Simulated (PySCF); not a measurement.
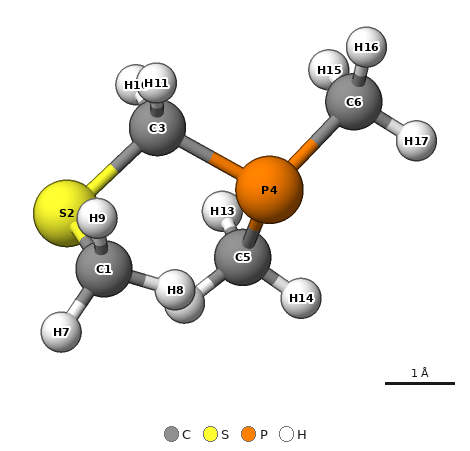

The structure as given in the input (ball-and-stick view, seen at a tilt; atoms are numbered from 1 in the order of the input). Bond lengths as drawn: C–H 1.05 to 1.16 Å, C–P 1.86 to 1.90 Å and C–S 1.82 to 1.90 Å.

# Run report: C$_{4}$H$_{11}$PS, NMR shielding calculation

System: C$_{4}$H$_{11}$PS.
Method: GIAO PBE0/pcSseg-1 NMR shielding, non-relativistic, gas phase (PySCF 2.14.0).

The geometry comes from this level: GFN2-xTB, MD frame at 1000 fs, 300 K. It belongs to a series of runs on one base structure; here: MD frame at 1000 fs, 300 K. Figures and captions count atoms from 1; the log counts them from 0 in places.

### Input
```
{"job": {"kind": "nmr", "xc": "PBE0", "basis": "pcSseg-1", "pop": false}, "charge": 0, "multiplicity": 1}
C     -2.677900    -0.993800     2.252900
S     -2.258500    -0.929600     0.396700
C     -1.882300     0.847100     0.222400
P     -0.474300     1.239700     1.378200
C      0.769000     0.080200     0.546200
C      0.155600     2.928300     0.790600
H     -2.790000    -2.066500     2.588700
H     -1.739800    -0.570400     2.672500
H     -3.599000    -0.424600     2.432000
H     -1.749000     1.006400    -0.887800
H     -2.815200     1.424200     0.592300
H      0.371600    -0.944300     0.693000
H      0.839600     0.295300    -0.523300
H      1.637500     0.179200     1.120100
H      0.378300     2.928300    -0.317100
H     -0.603900     3.726300     1.047700
H      1.067300     3.085700     1.359900
```

The first line tells a small driver script what to run in PySCF; the rest is the geometry in Å.

Run on 1 CPU thread, shared host.

Run as:
```bash
OMP_NUM_THREADS=1 python <driver script> task.json out
```

### The program's output
```
coarse grid: 14416 points
cycle   1  E = -897.9739868812  dE =  9.180e-02  |g| = 3.615e-01  |ddm| = 3.566e+00
cycle   2  E = -897.9719157673  dE =  2.071e-03  |g| = 3.805e-01  |ddm| = 6.940e-01
cycle   3  E = -898.0096216194  dE = -3.771e-02  |g| = 4.007e-02  |ddm| = 3.419e-01
cycle   4  E = -898.0100427207  dE = -4.211e-04  |g| = 1.496e-02  |ddm| = 7.344e-02
cycle   5  E = -898.0100998216  dE = -5.710e-05  |g| = 3.856e-03  |ddm| = 2.218e-02
cycle   6  E = -898.0101031675  dE = -3.346e-06  |g| = 1.532e-03  |ddm| = 5.010e-03
final grid: 127600 points
cycle   7  E = -898.0488710039  dE = -1.650e-05  |g| = 1.038e-02  |ddm| = 2.876e-02
cycle   8  E = -898.0488499349  dE =  2.107e-05  |g| = 1.381e-02  |ddm| = 2.027e-02
cycle   9  E = -898.0488982032  dE = -4.827e-05  |g| = 6.704e-04  |ddm| = 1.225e-02
cycle  10  E = -898.0488983158  dE = -1.126e-07  |g| = 1.900e-04  |ddm| = 8.524e-04
cycle  11  E = -898.0488983251  dE = -9.280e-09  |g| = 4.345e-05  |ddm| = 2.221e-04
cycle  12  E = -898.0488983255  dE = -4.552e-10  |g| = 1.998e-05  |ddm| = 7.390e-05
```

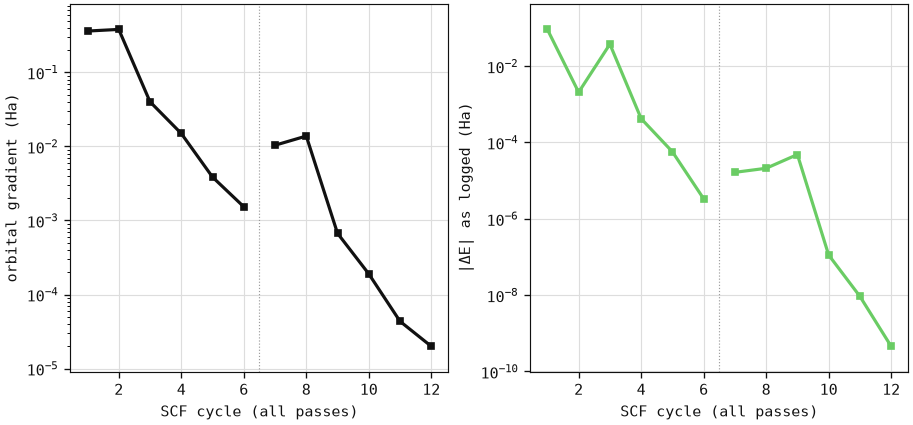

Convergence of the self-consistent field: orbital gradient and size of the energy change against the SCF cycle. The dotted line marks the change from a coarse to the final integration grid. The first 6 cycles use a coarse grid, the final grid takes over at cycle 7, and the field converges after 12 cycles in all.

```
converged SCF energy = -898.0488983255

GIAO shielding tensors (ppm)
atom      isotropic    diamagn.    paramagn.     s11        s22        s33       span
  0 C      158.149     255.628     -97.479    131.631    163.216    179.600     47.969
  1 S      513.270    1057.942    -544.673    379.627    433.830    726.352    346.724
  2 C      141.459     253.136    -111.677    127.467    143.069    153.842     26.376
  3 P      375.614     966.739    -591.125    319.474    397.060    410.310     90.835
  4 C      170.152     252.127     -81.975    158.409    162.171    189.877     31.468
  5 C      165.014     252.735     -87.721    152.232    161.569    181.239     29.007
  6 H       29.016      28.789       0.227     24.392     26.104     36.552     12.160
  7 H       26.854      30.103      -3.249     18.803     30.309     31.450     12.647
  8 H       29.329      29.512      -0.183     24.629     26.781     36.577     11.949
  9 H       28.534      30.801      -2.266     23.099     27.318     35.186     12.087
 10 H       27.333      30.126      -2.792     21.893     26.704     33.404     11.512
 11 H       28.376      30.129      -1.754     21.728     29.450     33.949     12.221
 12 H       30.916      32.050      -1.135     27.504     28.021     37.222      9.718
 13 H       31.640      32.671      -1.032     27.157     28.641     39.120     11.963
 14 H       29.575      30.068      -0.494     25.408     27.721     35.596     10.188
 15 H       29.373      27.935       1.437     24.985     26.638     36.497     11.512
 16 H       30.253      29.801       0.452     25.614     27.783     37.362     11.748
```

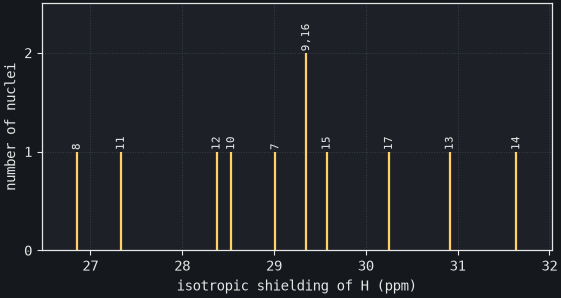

Isotropic shieldings of the hydrogen nuclei in this fixed geometry, labelled by atom number; shielding grows to the right, so chemical shift grows to the left. The least shielded is H8 (26.9 ppm), the most shielded H14 (31.6 ppm).

### Results in brief

- outcome: converged
- total energy: −898.048898 hartree
- HOMO: −6.16 eV
- LUMO: 0.63 eV
- dipole moment: 1.31 D
- isotropic shielding, C: 141.5 to 170.2 ppm
- isotropic shielding, S: 513.3 ppm
- isotropic shielding, P: 375.6 ppm
- isotropic shielding, H: 26.9 to 31.6 ppm
- wall time: 51 s
- peak memory: 0.87 GiB

Hardware: one thread of Intel Xeon at 2.5 GHz. The machine was shared with other jobs.
